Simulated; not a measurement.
## Electronic structure of CH2O···FH3Si (SMILES C=O.[SiH3]F) in real space

Input file:

```
crystal:
  periodic: [false, false, false]
  atoms:
    - {symbol: C, position_ang: [-0.143347, 0.036235, -2.047585]}
    - {symbol: O, position_ang: [-0.127632, -0.871366, -1.265169]}
    - {symbol: H, position_ang: [-0.078723, 1.088656, -1.717174]}
    - {symbol: H, position_ang: [-0.223452, -0.142771, -3.137501]}
    - {symbol: Si, position_ang: [0.113264, -0.069718, 1.638180]}
    - {symbol: F, position_ang: [0.095072, 1.277245, 0.761417]}
    - {symbol: H, position_ang: [1.289579, -0.884262, 1.265663]}
    - {symbol: H, position_ang: [-1.158836, -0.798802, 1.448309]}
    - {symbol: H, position_ang: [0.234176, 0.364883, 3.053860]}
basis:
  gaussian: {orbitals: "def2-TZVPPD.json"}
hamiltonian: {xc: pbe0, dispersion: d4}
output: {orbitals: {seedname: orbitals}}
```

Launched as:

```sh
dft run in.yaml --threads 4 --pin off --events-out ev --progress --plain --max-ram 9574MiB
```

Geometry: PBE0-D4/def2-TZVP.

Method: RKS PBE0-D4/def2-TZVPPD.

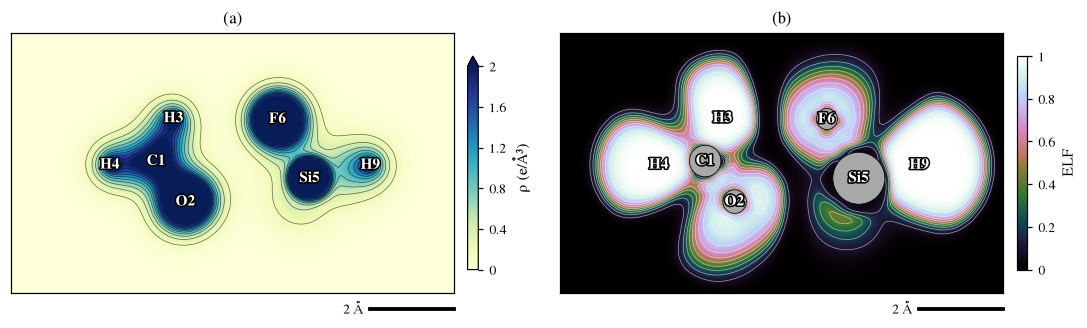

Figure 1. (a) total electron density; (b) electron localisation function on the plane of atoms H3, C1 and H4. Grey discs cover the atomic cores in the ELF map.

> Interpret the plot.

- The section cuts through C, O, H, Si and F sites.
- Si5···O2 (3.02 Å): the density falls to about 0.07 e/Å³ on the way; the ELF dips to about 0.05 between them.
- C–O (1.20 Å): ρ is about 3.5 e/Å³ halfway; the ELF peaks at about 0.85 between the atoms; a multiple bond.
- Si–F (1.61 Å): ρ is about 1.1 e/Å³ halfway; the ELF peaks at about 0.85 in the valence shell of F, 0.5 Å from its nucleus, and is about 0.50 at the midpoint.
- C–H (1.10 Å): ρ at the midpoint is about 2.1 e/Å³; the ELF climbs to about 1 towards the hydrogen, as it does in any bond to H: a covalent bond by its length.
- Si–H (1.49 Å): ρ is about 0.82 e/Å³ halfway; the ELF climbs to about 1 towards the hydrogen.
- The ELF also peaks beside O2 and F6, away from the bonds: lone-pair regions.

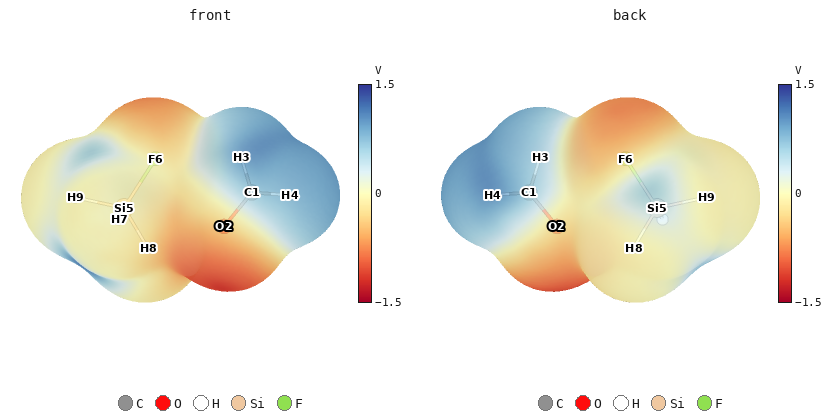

Figure 2. The molecular electrostatic potential painted on the density surface at 0.001 e/bohr³, seen from the front and from behind; red is negative and blue positive.

> Describe the electrostatic potential map.

The most negative region (about −1.1 V) lies over O2, the most positive (about +1.1 V) over C1 and Si5. O2 is a likely acceptor of a hydrogen bond.

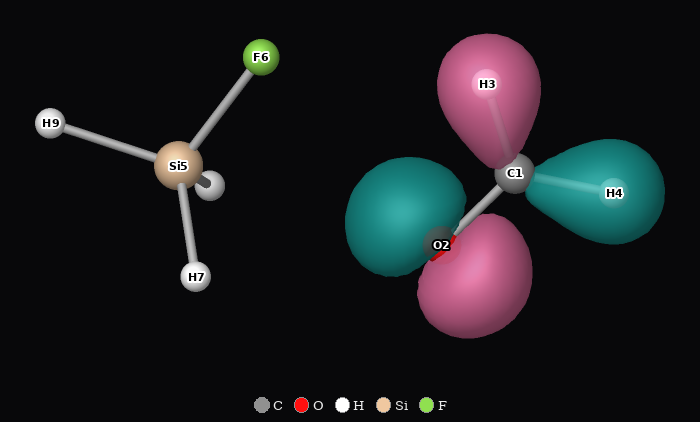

Figure 3. The HOMO at ±0.2 Å⁻³ᐟ² (teal and pink are the two phases), seen at a tilt.

> Where does this orbital lie, and at what energy?

By Hirshfeld shares it lies mainly on O2 (about 60 %), C1 (about 15 %), H4 (about 10 %) and H3 (about 10 %). Its energy is −7.98 eV.

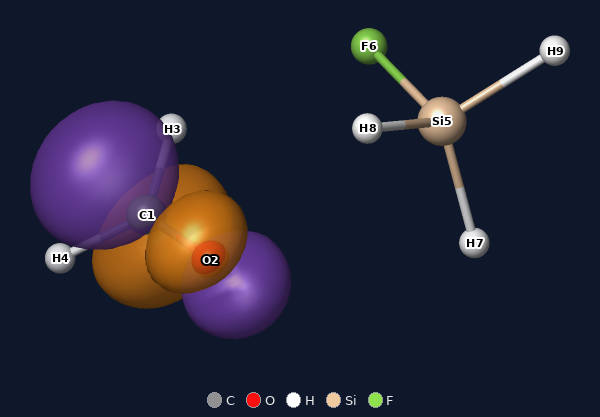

Figure 4. One frontier orbital at ±0.2 Å⁻³ᐟ² (orange and purple are the two phases), seen at an oblique angle.

> Which orbital is it: HOMO or LUMO?

The LUMO, at −1.46 eV. It lies mainly on C1 (about 50 %), O2 (about 30 %), H4 (about 10 %) and H3 (about 10 %); π-antibonding (π*) across C1–O2.

The run behind this (9 atoms in its input) needed 3.1 s on 4 threads of Arm Neoverse V1. The host was shared, and the program was a development build.
